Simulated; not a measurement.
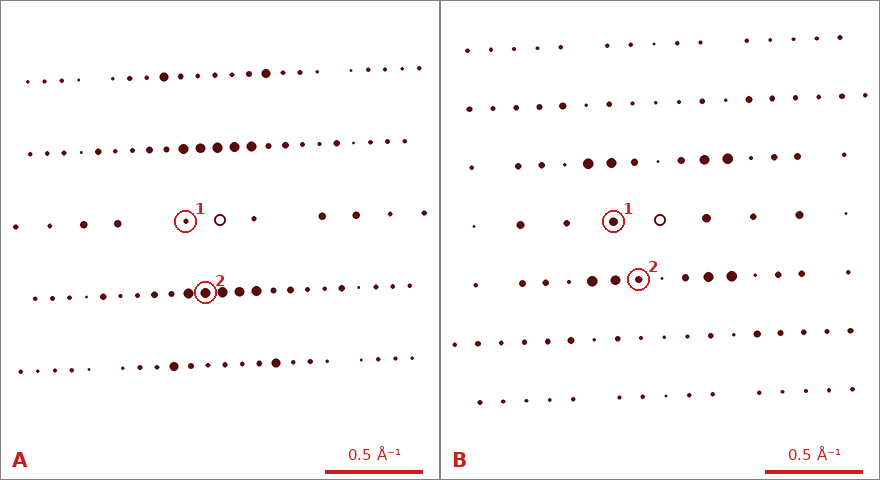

Kinematic electron diffraction patterns (120 kV, B = 0.5 Å², same scale) along [110] of the run's own cell, for the start and the end of one relaxation of CaTl2Pt4 with DFT, PAW plane waves, r2scan. k mesh 6×6×2. The start is a generated model structure, and the relaxation ends in the nearest stationary point of its symmetry, not necessarily the ground state. Spot 1 is 0 0 -2 and spot 2 is -1 1 -1 in both.

Start structure:

```yaml
crystal:
  lattice:
    - [3.58567, 0.00000, 0.00000]
    - [1.79284, -5.94215, 0.00000]
    - [0.00000, 0.00000, -11.29883]
  atoms:
    - { symbol: Tl, position: [0.36520, 0.26960, 0.92750] }
    - { symbol: Tl, position: [0.63480, 0.73040, 0.42750] }
    - { symbol: Tl, position: [0.63480, 0.73040, 0.07250] }
    - { symbol: Tl, position: [0.36520, 0.26960, 0.57250] }
    - { symbol: Ca, position: [0.10760, 0.78480, 0.75000] }
    - { symbol: Ca, position: [0.89240, 0.21520, 0.25000] }
    - { symbol: Pt, position: [0.28700, 0.42600, 0.37200] }
    - { symbol: Pt, position: [0.71300, 0.57400, 0.87200] }
    - { symbol: Pt, position: [0.71300, 0.57400, 0.62800] }
    - { symbol: Pt, position: [0.28700, 0.42600, 0.12800] }
    - { symbol: Pt, position: [0.00000, 0.00000, 0.00000] }
    - { symbol: Pt, position: [0.00000, 0.00000, 0.50000] }
    - { symbol: Pt, position: [0.46100, 0.07800, 0.75000] }
    - { symbol: Pt, position: [0.53900, 0.92200, 0.25000] }
```

Which pattern belongs to the start structure, and which to the relaxed one?

A is the start: its cell gives d(1) = 5.649 Å, d(2) = 2.588 Å and an angle of 76.8°. B is the relaxed structure, with d(1) = 4.132 Å (-26.9 %), d(2) = 3.049 Å (+17.8 %) and 68.3°.

Name reflections whose intensity changes strongly on relaxation.

1 -1 -7 fades out of sight; 0 0 4 comes into sight; 1 -1 0 goes from 100 to 0.15 % of the strongest spot; 2 -2 -3 goes from 56 to 0.35 % of the strongest spot; 0 0 8 goes from 24 to 0.055 % of the strongest spot.

What did the relaxation do to the structure and the energy?

The volume changed by +17.5 % to 20.21 Å³ an atom; with the mean shift removed, the atoms moved by up to 1.04 Å relative to the cell; the space group stayed Cmcm (No. 63); the free energy fell by 1100 meV an atom. Relaxed cell: a = 4.020 Å, b = 8.751 Å, c = 8.264 Å, α = 90.00°, β = 90.00°, γ = 76.72°.

Cost: the run behind this (14 atoms in its input) needed 27 min of wall time on 2 threads of Arm Neoverse V1, with a peak memory of 1.7 GiB. Launch command: `dft run input.yaml --threads 2 --pin off --max-ram 2560MiB --backend cpu --events-out ev --progress --plain --runs-dir out`. The host was shared with other jobs. The program was a development build.
